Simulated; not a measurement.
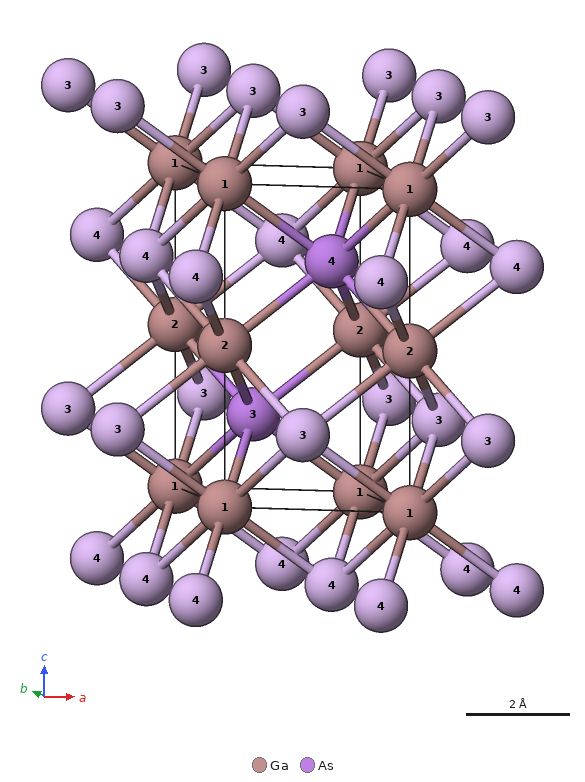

Figure 1. The structure as given in the input (ball-and-stick view of the cell of the calculation, seen slightly off an axis; neighbours outside the cell are drawn fainter; atoms are numbered from 1 in the order of the input). An atom can appear more than once, as a periodic image.

## GaAs: Wannier-function calculation

System: GaAs (P6₃/mmc, 4 atoms in the cell).
Method: maximally localised Wannier functions of r2SCAN bands, plane waves, PAW, no spin polarisation.

The structure was built on a prototype by a generator. The geometry comes from this level: r2SCAN. It belongs to a series of runs on one base structure; here: anion s p. Figures and captions count atoms from 1; the log counts them from 0 in places.

**Input**
```yaml
crystal:
  lattice:
    - [3.7321680215, 0.0, 0.0]
    - [-1.8660840107, 3.2321523178, 0.0]
    - [0.0, 0.0, 6.3327909779]
  atoms:
    - { symbol: Ga, position: [0.0, 0.0, 0.0] }
    - { symbol: Ga, position: [0.0, 0.0, 0.5] }
    - { symbol: As, position: [0.3333333333, 0.6666666667, 0.25] }
    - { symbol: As, position: [0.6666666667, 0.3333333333, 0.75] }
kpoints:
  mp_grid: { grid: [6, 6, 4] }
  band_path:
    path:
      - [[0.0, 0.0, 0.0], [0.5, -4.458165411159e-17, 0.0], [0.3333333333333, 0.3333333333333, 0.0], [0.0, 0.0, 0.0], [0.0, 0.0, 0.5], [0.5, -4.458165411159e-17, 0.5], [0.3333333333333, 0.3333333333333, 0.5], [0.0, 0.0, 0.5]]
      - [[0.5, -4.458165411159e-17, 0.5], [0.5, -4.458165411159e-17, 0.0]]
      - [[0.3333333333333, 0.3333333333333, 0.5], [0.3333333333333, 0.3333333333333, 0.0]]
    npoints: 10
hamiltonian:
  xc: r2scan
scf:
  occupations: { method: fermi_dirac, width: 0.02 }
  n_extra_bands: 6
output:
  forces: false
  stress: false
  eigenvalues: true
  wannier:
    kmesh: [6, 6, 4]
    projections: [{ species: As, l: s, shell: 4 }, { species: As, l: p, shell: 4 }]
    minimise: true
    write_hr: true
    conv_tol: 1.0e-08
    max_iter: 3000
  write_density: true
  write_potential: true
  elf: true
  volumetric_format: npy
```

**File wannier.win**
```
! dft wannier90 interface
! projections by site (counted from 0) and shell: 2 4S, 3 4S, 2 4P, 3 4P
! states of the run's bands (counted from 1): 21-22, combinations of 23-29
! their least projectability: 0.6166
num_bands = 8
num_wann  = 8
num_iter  = 2000
conv_tol = 1e-8
conv_window = 5
guiding_centres = true
write_hr = true

begin unit_cell_cart
Ang
        3.732168021493703    -2.88675984553604e-11                      0.0
      -1.8660840107218515       3.2321523178198874                      0.0
                      0.0                      0.0             6.3327909779
end unit_cell_cart

begin atoms_frac
Ga                       0.0                      0.0                      0.0
Ga                       0.0                      0.0                      0.5
As        0.3333333333333333       0.6666666666666667                     0.25
As        0.6666666666666667       0.3333333333333333                     0.75
end atoms_frac

mp_grid = 6 6 4
```

Launch command:
```bash
dft run input.yaml --threads 4 --pin off --max-ram 3686MiB --backend cpu --events-out ev --progress --plain --runs-dir out
```

**Output**
```
scf.n_extra_bands = 6 over 28 filled bands (N_el = 56.0): the run solves 34 bands
Engine: dft, x86_64-unknown-linux-gnu
Pseudopotentials: kind: paw
Pseudopotential: Ga, paw, valence charge 13, recommended cutoff 500 eV (meta_gga), Ga.paw
Pseudopotential: As, paw, valence charge 15, recommended cutoff 500 eV (meta_gga), As.paw
Functional definition: r2SCAN
  parameter k0 = 0.174
  parameter k1 = 0.065
  parameter a1 = 4.9479
  exchange = r2scan_x(k0 = k0, k1 = k1, a1 = a1)
  correlation = r2scan_c
Crystal: 4 atoms, lattice volume = 76.392 Å³
Basis set: ecut = 500 eV, 1955 PW (Γ), exchange–correlation on 120×120×192 points (64 copies of the dense FFT grid, shifted against one another)
Bands: 34, of which v1, the nominal top of the filled ones, is band 28 counted from 1 (27 counted from 0)
Symmetry: 24 space group operations
Space group: P63/mmc (ITA 194), of the structure as read, at distance tolerance 4.2e-5 Å
k-points: 21 of 144
Non-local potential: Ga, projectors of the file, l = 0: 2, l = 1: 2, l = 2: 3, l = 3: 1
Non-local potential: As, projectors of the file, l = 0: 2, l = 1: 2, l = 2: 3, l = 3: 1
PAW form: soft (Blöchl's): semilocal exchange-correlation on the pseudo side does not see the compensation charge
PAW frozen core: Ga, regenerated for the run's functional (the file was generated under x = pbe(κ = 0.804, μ = 0.2195149727645171), c = pbe(β = 0.06672455060314922))
PAW frozen core: As, regenerated for the run's functional (the file was generated under x = pbe(κ = 0.804, μ = 0.2195149727645171), c = pbe(β = 0.06672455060314922))
PAW one-centre angular grid: Ga, 590 points (default); XC on 160 Gauss nodes
PAW one-centre angular grid: As, 590 points (default); XC on 160 Gauss nodes
Initial density: superposition of atomic densities (neutral atoms: chi_scale 0, normalization atom), corrected by the library's trained network
Initial wavefunctions: pseudopotential atomic-orbital guess
Functional: x = r2scan, c = r2scan; τ floored in thin density (d = 2e-4 eV/Å³)
SCF iter   1: F=—  HF=-17309.668884 eV  |F-HF|=—  |Δ(HF+E_count)|=         —  Δρ=7.84e-3  dr2=1.94e-2  dr2_τ=3.85e-3  ethr=1.77e-3  ⟨swp⟩=6.0  Hψ=2590  notcnv=0
preconditioner: auto → Kerker (q_TF=auto, 2.591 Å⁻¹)  [metal: Δε(μ)=0.005 eV  Ē_g=15.264 eV  σ=0.020 eV  W_gap=0.06  n_scr=22 (ndim 8)  ℏωp=25.5 eV  f_vac=0.000  D(μ)=1.88/eV (n_scr^D=10)]
SCF iter   2: F=—  HF=-17309.706983 eV  |F-HF|=—  |Δ(HF+E_count)|=   3.81e-2  Δρ=2.69e-3  dr2=2.90e-3  dr2_τ=5.37e-5  ethr=3.46e-5  ⟨swp⟩=2.4  Hψ=1577  notcnv=0  defer=31
preconditioner: auto → Resta (q_TF=auto, 2.591 Å⁻¹)  ε∞=3.8  [insulator: Δε(μ)=0.054 eV  Ē_g=15.142 eV  σ=0.020 eV  W_gap=0.57  n_scr=22 (ndim 8)  ℏωp=25.5 eV  f_vac=0.000  D(μ)=1.28/eV (n_scr^D=2)  ε∞_Penn≈3.8]
SCF iter   3: F=—  HF=-17309.707094 eV  |F-HF|=—  |Δ(HF+E_count)|=   1.11e-4  Δρ=1.85e-3  dr2=1.33e-3  dr2_τ=8.98e-6  ethr=5.19e-6  ⟨swp⟩=2.0  Hψ=1094  notcnv=0  defer=31
SCF iter   4: F=—  HF=-17309.707180 eV  |F-HF|=—  |Δ(HF+E_count)|=   8.61e-5  Δρ=2.69e-4  dr2=4.90e-5  dr2_τ=1.09e-6  ethr=2.38e-6  ⟨swp⟩=2.6  Hψ=1106  notcnv=0  defer=31
SCF iter   5: F=—  HF=-17309.707194 eV  |F-HF|=—  |Δ(HF+E_count)|=   1.43e-5  Δρ=1.45e-4  dr2=1.10e-5  dr2_τ=1.53e-7  ethr=8.75e-8  ⟨swp⟩=2.0  Hψ=1266  notcnv=0  defer=31
SCF iter   6: F=—  HF=-17309.707205 eV  |F-HF|=—  |Δ(HF+E_count)|=   1.10e-5  Δρ=4.79e-5  dr2=2.08e-6  dr2_τ=2.64e-8  ethr=1.97e-8  ⟨swp⟩=3.0  Hψ=1319  notcnv=0  defer=31
SCF iter   7: F=—  HF=-17309.707206 eV  |F-HF|=—  |Δ(HF+E_count)|=   1.48e-6  Δρ=1.60e-5  dr2=2.16e-7  dr2_τ=1.37e-9  ethr=3.72e-9  ⟨swp⟩=2.0  Hψ=846  notcnv=0  defer=31
SCF iter   8: F=-17309.707207 eV  HF=-17309.707207 eV  |F-HF|=2.55e-10  |Δ(HF+E_count)|=   2.01e-7  Δρ=1.43e-6  dr2=1.28e-9  dr2_τ=2.19e-11  ethr=1.79e-10  ⟨swp⟩=7.1  Hψ=2127  notcnv=0
SCF 1 converged in 8 iterations: F = -17309.707207 eV  dr2 = 1.28e-9
  greatest PAW one-centre occupation: 0.999 electrons in one spin orbital (limit 2), on the As atom at site 3 (counted from 0), in its partial waves of l = 2
```

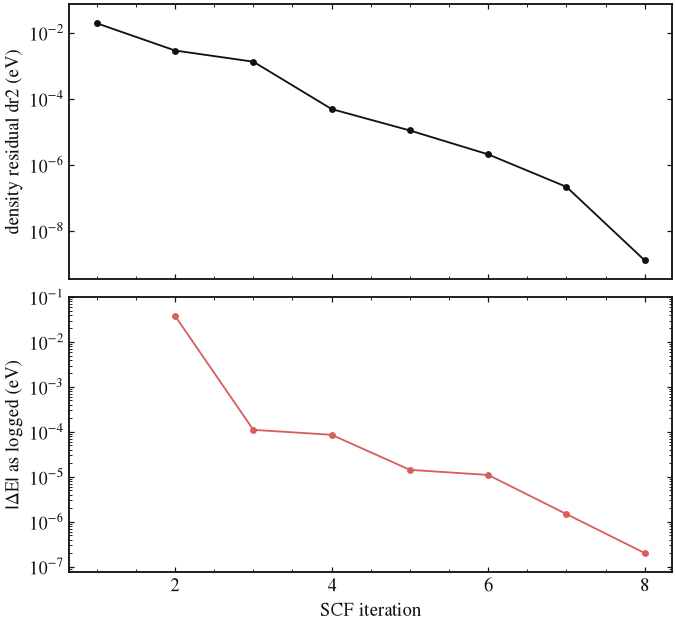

Figure 2. Convergence of the self-consistent field: density residual dr2 and size of the energy change against the SCF iteration. The residual falls at every step.

```
NSCF: frozen V_eff on 93 k-points
NSCF: frozen V_eff on 25 k-points
the Wannier pass solved 25 of the 144 points of its mesh, and has the states at the others by symmetry: states obtained by the crystal's operations at points that were solved too leave a residual of 2.10e-13 eV (read by the count's bands and the next), within 5.56e-6 eV
NSCF: frozen V_eff on 25 k-points
the Wannier pass solved 25 of the 144 points of its mesh, and has the states at the others by symmetry: states obtained by the crystal's operations at points that were solved too leave a residual of 3.69e-13 eV (read by the count's bands and the next), within 5.56e-6 eV
SCF converged after 8 iterations
Free energy (F): -17309.707207 eV
Harris-Foulkes:  -17309.707207 eV  (|F-HF|=2.55e-10)
Internal energy: -17309.705729 eV  (E = F + TS)
E sigma→0 (E₀):  -17309.706468 eV
Entropy (-TS):   -0.001478 eV (-0.370 meV/atom)
Fermi energy:    10.376053 eV
--- Per-component energies (eV) ---
  E_band       = -535.636944
  E_kinetic    = 435.921273
  E_local      = -6777.105211  (includes V_loc(G=0)·N_el)
  E_nonlocal   = -487.185750
  E_hartree    = 3486.415711
  E_xc         = -273.080862
  E_vxc        = -287.772293  (∫ρ·V_xc dr)
  E_paw        = -7701.709944  (= ΣΔE_a)
  E_vpaw       = -407.447690  (= ΣTr[D̂ρ^β])
  E_aug_tail   = -0.000091  (compensation charges beyond the density's cutoff)
  E_vtau       = 15.122724  (kinetic-family band-sum trace: ∫τ·v_τ [+ j·A + Jᵃ·Aᵃ] dr)
  E_ewald      = -5988.739901
  E_core_change = -4.220955  (= ΣΔE_core)
  E_smearing   = -0.001478  (= −TS)
  E_closure    = 0.000000  (closes the sum)
  Σ components = -17309.707207   (vs F -17309.707207, Δ=0.00e0)
--- Band table (eV; the first three rows and the last of 21) ---
  k-point 0: bands = ["-25.7345", "-25.7345", "-25.7345", "-25.7345", "-25.7266", "-25.7266", "-25.7245", "-25.7245", "-25.7169", "-25.7158", "-5.0261", "-5.0050", "-5.0050", "-4.9413", "-4.9413", "-4.9288", "-4.9288", "-4.8949", "-4.8949", "-4.8881", "-3.5295", "-1.2279", "2.2633", "10.0992", "10.2327", "10.2327", "10.4559", "10.7637", "10.7637", "13.5141", "15.8172", "15.8172", "15.9086", "15.9086"]
  k-point 1: bands = ["-25.7346", "-25.7346", "-25.7345", "-25.7345", "-25.7263", "-25.7263", "-25.7248", "-25.7248", "-25.7167", "-25.7160", "-5.0038", "-4.9946", "-4.9946", "-4.9490", "-4.9490", "-4.9250", "-4.9250", "-4.9068", "-4.9016", "-4.9016", "-3.3208", "-1.8170", "3.2656", "7.8493", "10.3329", "10.3329", "10.7158", "10.7158", "12.0533", "13.4151", "15.5227", "15.5227", "15.5305", "15.5305"]
  k-point 2: bands = ["-25.7346", "-25.7346", "-25.7346", "-25.7346", "-25.7256", "-25.7256", "-25.7256", "-25.7256", "-25.7164", "-25.7164", "-4.9705", "-4.9705", "-4.9705", "-4.9705", "-4.9536", "-4.9536", "-4.9147", "-4.9147", "-4.9147", "-4.9147", "-2.7110", "-2.7110", "5.3667", "5.3667", "10.5507", "10.5507", "10.5507", "10.5507", "12.9971", "12.9971", "15.2612", "15.2612", "15.2612", "15.2612"]
  k-point 20: bands = ["-25.7328", "-25.7328", "-25.7321", "-25.7321", "-25.7268", "-25.7268", "-25.7267", "-25.7267", "-25.7141", "-25.7141", "-5.0661", "-5.0661", "-4.9903", "-4.9903", "-4.9252", "-4.9252", "-4.9105", "-4.9105", "-4.9030", "-4.9030", "-0.1740", "-0.1740", "3.3656", "3.3656", "5.4629", "5.4629", "10.0683", "10.0683", "11.2203", "11.2203", "13.1097", "13.1097", "18.0707", "18.0707"]
Wannier search: line search 1 of at most 3000: gauge-dependent spread (as the search counts it) 6.6754049 Å², largest recent change 1.2e0 Å² and fall left 1.5e-2 Å² against conv_tol 1.0e-8 Å², 0 stops escaped
```

**File rho_z.tsv**
```
# z_ang	rho[e/angstrom^3]
# format = dft-planar-average/11
# lattice	3.732168021	-0.000000000	0.000000000
# lattice	-1.866084011	3.232152318	0.000000000
# lattice	0.000000000	0.000000000	6.332790978
# sites	4
# site	31	0.000000000	0.000000000	0.000000000
# site	31	0.000000000	0.000000000	3.166395489
# site	33	0.000000000	2.154768212	1.583197744
# site	33	1.866084011	1.077384106	4.749593233
0.000000	1.497229e0
0.131933	1.284277e0
0.263866	8.492150e-1
0.395799	5.055686e-1
0.527733	3.398009e-1
0.659666	2.850183e-1
0.791599	2.824055e-1
0.923532	3.235186e-1
1.055465	4.374951e-1
1.187398	6.657628e-1
1.319331	1.002896e0
1.451265	1.334218e0
1.583198	1.475872e0
1.715131	1.334218e0
1.847064	1.002896e0
1.978997	6.657628e-1
2.110930	4.374951e-1
2.242863	3.235186e-1
2.374797	2.824055e-1
2.506730	2.850183e-1
2.638663	3.398009e-1
2.770596	5.055686e-1
2.902529	8.492150e-1
3.034462	1.284277e0
3.166395	1.497229e0
3.298329	1.284277e0
3.430262	8.492150e-1
3.562195	5.055686e-1
3.694128	3.398009e-1
3.826061	2.850183e-1
3.957994	2.824055e-1
4.089928	3.235186e-1
4.221861	4.374951e-1
4.353794	6.657628e-1
4.485727	1.002896e0
4.617660	1.334218e0
4.749593	1.475872e0
4.881526	1.334218e0
5.013460	1.002896e0
5.145393	6.657628e-1
5.277326	4.374951e-1
5.409259	3.235186e-1
5.541192	2.824055e-1
5.673125	2.850183e-1
5.805058	3.398009e-1
5.936992	5.055686e-1
6.068925	8.492150e-1
6.200858	1.284277e0
```

**File v_z.tsv**
```
# z_ang	v_es[eV]	v_tot[eV]
# format = dft-planar-average/11
# xc	r2scan
# density_cutoff_ev	2000
# datasets	Ga=:simpson_from_first_knot:soft:shift=0	As=:simpson_from_first_knot:soft:shift=0
# lattice	3.732168021	-0.000000000	0.000000000
# lattice	-1.866084011	3.232152318	0.000000000
# lattice	0.000000000	0.000000000	6.332790978
# sites	4
# site	31	0.000000000	0.000000000	0.000000000
# site	31	0.000000000	0.000000000	3.166395489
# site	33	0.000000000	2.154768212	1.583197744
# site	33	1.866084011	1.077384106	4.749593233
0.000000	6.202912e0	-4.123279e0
0.131933	6.267586e0	-4.133053e0
0.263866	6.454781e0	-4.088812e0
0.395799	6.743461e0	-3.881332e0
0.527733	7.063445e0	-3.579277e0
0.659666	7.240803e0	-3.461989e0
0.791599	7.259922e0	-3.534463e0
0.923532	7.296007e0	-3.627272e0
1.055465	7.481286e0	-3.558819e0
1.187398	7.899891e0	-3.236959e0
1.319331	8.459593e0	-2.642966e0
1.451265	8.924808e0	-2.208002e0
1.583198	9.105029e0	-2.164380e0
1.715131	8.924808e0	-2.208002e0
1.847064	8.459593e0	-2.642966e0
1.978997	7.899891e0	-3.236959e0
2.110930	7.481286e0	-3.558819e0
2.242863	7.296007e0	-3.627272e0
2.374797	7.259922e0	-3.534463e0
2.506730	7.240803e0	-3.461989e0
2.638663	7.063445e0	-3.579277e0
2.770596	6.743461e0	-3.881332e0
2.902529	6.454781e0	-4.088812e0
3.034462	6.267586e0	-4.133053e0
3.166395	6.202912e0	-4.123279e0
3.298329	6.267586e0	-4.133053e0
3.430262	6.454781e0	-4.088812e0
3.562195	6.743461e0	-3.881332e0
3.694128	7.063445e0	-3.579277e0
3.826061	7.240803e0	-3.461989e0
3.957994	7.259922e0	-3.534463e0
4.089928	7.296007e0	-3.627272e0
4.221861	7.481286e0	-3.558819e0
4.353794	7.899891e0	-3.236959e0
4.485727	8.459593e0	-2.642966e0
4.617660	8.924808e0	-2.208002e0
4.749593	9.105029e0	-2.164380e0
4.881526	8.924808e0	-2.208002e0
5.013460	8.459593e0	-2.642966e0
5.145393	7.899891e0	-3.236959e0
5.277326	7.481286e0	-3.558819e0
5.409259	7.296007e0	-3.627272e0
5.541192	7.259922e0	-3.534463e0
5.673125	7.240803e0	-3.461989e0
5.805058	7.063445e0	-3.579277e0
5.936992	6.743461e0	-3.881332e0
6.068925	6.454781e0	-4.088812e0
6.200858	6.267586e0	-4.133053e0
```

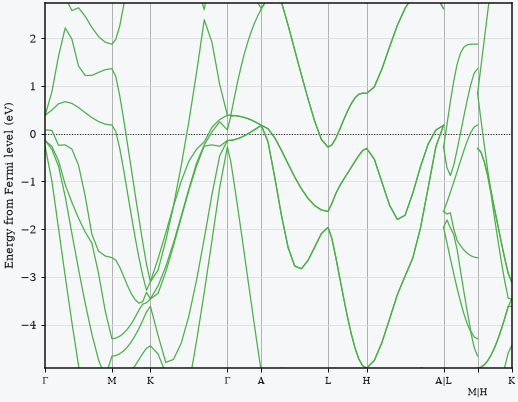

Figure 3. Band structure along Γ–M–K–Γ–A–L–H–A|L–M|H–K, with energies from the Fermi level. Bands cross the Fermi level: a metal at this level of theory.

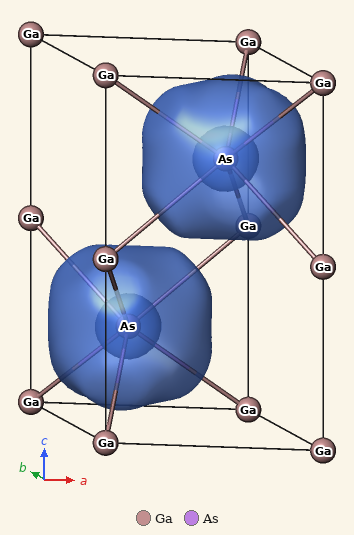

Figure 4. Isosurface of the electron localisation function at 0.45 (blue), seen slightly off an axis. Only the valence region is drawn (cores and ρ < 0.01 e/Å³ removed). Sticks mark near contacts. The outline is the cell set on symmetry axes. Values along the shortest contacts: Ga–As (2.67 Å): the ELF is about 0.60 at the midpoint. In a PAW calculation such maps are meaningful between the atoms, not at the nuclei.

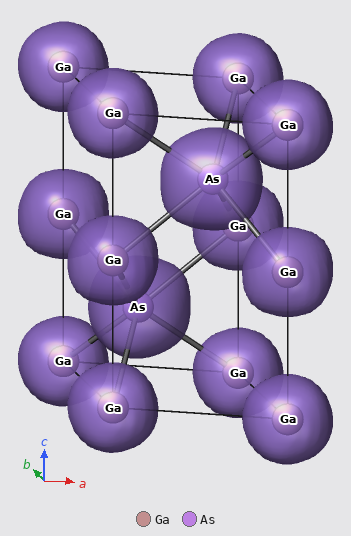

Figure 5. Isosurface of the valence charge density (pseudo) at 0.4 e/Å³ (purple), seen slightly off an axis. Sticks mark near contacts. The outline is the cell set on symmetry axes. At this value the density breaks into separate islands; it holds about 80 % of the electrons treated as valence (semicore included). It is pinched off along the Ga–As (2.67 Å) contacts. On the grid the lowest density along these lines, outside the cores, is 0.32 e/Å³ (Ga–As, 2.67 Å).

**Summary**

```json
{"quantity": "outcome", "value": "converged"}
{"quantity": "space group (tolerance 0.01 Å)", "value": "P6₃/mmc (194)"}
{"quantity": "electrons treated", "value": "56"}
{"quantity": "free energy", "value": "−17309.7072 eV"}
{"quantity": "total spread of the Wannier functions", "value": "23.004 Å²"}
{"quantity": "Fermi energy", "value": "10.376 eV"}
{"quantity": "band gap", "value": "none (metallic)"}
{"quantity": "hardware", "value": "4 threads of Intel Xeon (Sapphire Rapids), 16 GiB of memory available, shared host"}
{"quantity": "wall time", "value": "5.3 s (CPU time 19 s)"}
{"quantity": "peak memory", "value": "0.68 GiB"}
```
